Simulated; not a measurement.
# SiH3 (doublet): inputs that go wrong at distance H1–H2 along a hydrogen transfer = 1.352 Å

2 inputs are run for SiH3 (doublet) as typed; the log has to tell whether the result can be used and what must change.

Program: an electronic-structure code, Gaussian basis. Level of theory: the settings change from run to run. These are calculated values, not measurements.

6 further runs of the same task are left out: 1 for a mislabelled method, 3 that didn't finish, 2 set aside as unsound or not needed.

## 1. The geometry

The geometry derives from fragments relaxed apart (PBE0/def2-TZVP) and kept rigid, so it is no stationary point. A hydrogen atom is moved between rigid fragments.

4 atoms, charge 0, spin multiplicity 2.

Atoms are counted from 1 here; the program's logs count them from 0.

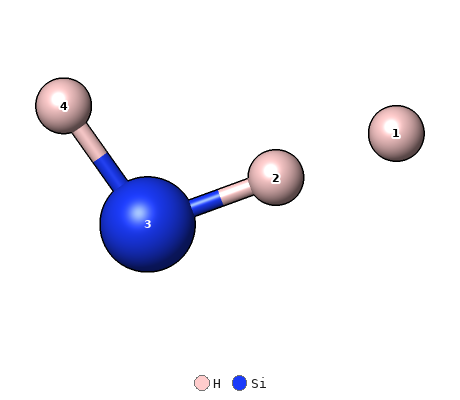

The geometry (hydrogen pink, silicon blue); atoms are numbered from 1 in the order of the file.

## 2. Attempt 1

File in.yaml:

```yaml
crystal:
  periodic: [false, false, false]
  atoms:
    - {symbol: H, position_ang: [-2.667728, 0.047936, 0.000000]}
    - {symbol: H, position_ang: [-1.315728, 0.047936, 0.000000]}
    - {symbol: Si, position_ang: [0.124272, 0.047936, 0.000000]}
    - {symbol: H, position_ang: [0.520707, -1.431577, 0.000000]}
basis:
  gaussian: {orbitals: cc-pVDZ}
magnetization: {spin_polarized: false, initial_magnetization: 1}
correlation: {method: ccsdtqp, electrons: outside_noble_gas}
accuracy: high
```

The run is started by

```console
$ dft run in.yaml --threads 1 --pin off --events-out ev --progress --plain --max-ram 2393MiB
```

Standard output:

```text
Error: YAML parse error: error: line 11 column 23: unknown variant `ccsdtqp`, expected one of mp2, rpa, ccsd, ccsd_t, bccd, bccd_t, ccsdt, ccsdt_q, ccsdt_q_b, ccsdtq, fci, sc_nevpt2, fic_nevpt4_sd, fic_mrcisd_q, fic_mrcisd_q_relaxed
  --> <input>:11:23
   |
 9 |   gaussian: {orbitals: cc-pVDZ}
10 | magnetization: {spin_polarized: false, initial_magnetization: 1}
11 | correlation: {method: ccsdtqp, electrons: outside_noble_gas}
   |                       ^ unknown variant `ccsdtqp`, expected one of mp2, rpa, ccsd, ccsd_t, bccd, bccd_t, ccsdt, ccsdt_q, ccsdt_q_b, ccsdtq, fci, sc_nevpt2, fic_nevpt4_sd, fic_mrcisd_q, fic_mrcisd_q_relaxed
12 | accuracy: high
   |
```

Run time: 0.03 s. Hardware: 1 thread of Intel Xeon Platinum 8259CL at 2.50GHz, shared host.

What is wrong: The run was refused. The method's name isn't one that the program knows. To mend it, name one from the list in the message.

## 3. Attempt 2

File in.yaml:

```yaml
crystal:
  periodic: [false, false, false]
  atoms:
    - {symbol: H, position_ang: [-2.667728, 0.047936, 0.000000]}
    - {symbol: H, position_ang: [-1.315728, 0.047936, 0.000000]}
    - {symbol: Si, position_ang: [0.124272, 0.047936, 0.000000]}
    - {symbol: H, position_ang: [0.520707, -1.431577, 0.000000]}
basis:
  gaussian: {orbitals: 6-31G}
magnetization: {spin_polarized: false, initial_magnetization: 1}
correlation: {method: sc_nevpt2, electrons: outside_noble_gas}
```

Launched as before.

Standard output:

```text
Error: this correlation method needs an active space: name one as the reference
```

Wall time 0.03 s (1 thread of Intel Xeon Platinum 8259CL at 2.50GHz, shared host).

What is wrong: The run was refused. This method needs an active space and has none. Fix: add an active_space block.

## 4. How the runs ended

```tsv
attempt	level	ended	cause	time
1	'ccsdtqp'/cc-pVDZ	refused	the method's name isn't one that the program knows	0.03 s
2	'sc_nevpt2'/6-31G	refused	this method needs an active space and has none	0.03 s
```

2 refused.
